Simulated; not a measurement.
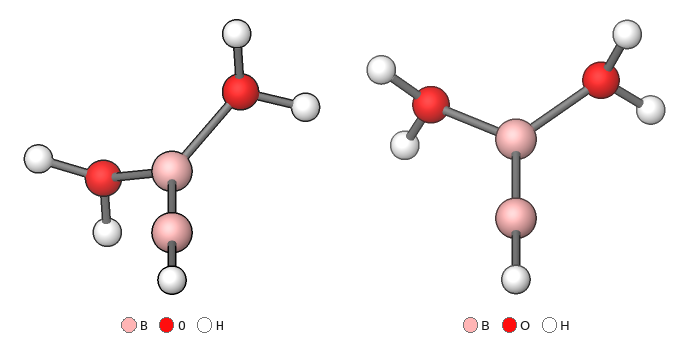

The same structure drawn twice, from different directions.

State: charge +1, singlet. Computed geometry: PBE0-D4/def2-TZVP optimisation. No frequency run is at hand to confirm it as a minimum.

Which formula does it have?

Answer. B₂H₅O₂⁺, 9 atoms: 2 boron, 5 hydrogen and 2 oxygen.

How many bonds of each kind are drawn?

Answer. 4 O–H, 2 B–O, 1 B–B, 1 B–H. Sticks follow a distance rule.

Timing: the PBE0-D4/def2-TZVP run behind this (9 atoms in its input) took 13 s of wall time on 2 threads of Arm Neoverse V2. The host was shared with other jobs. The program was a development build.
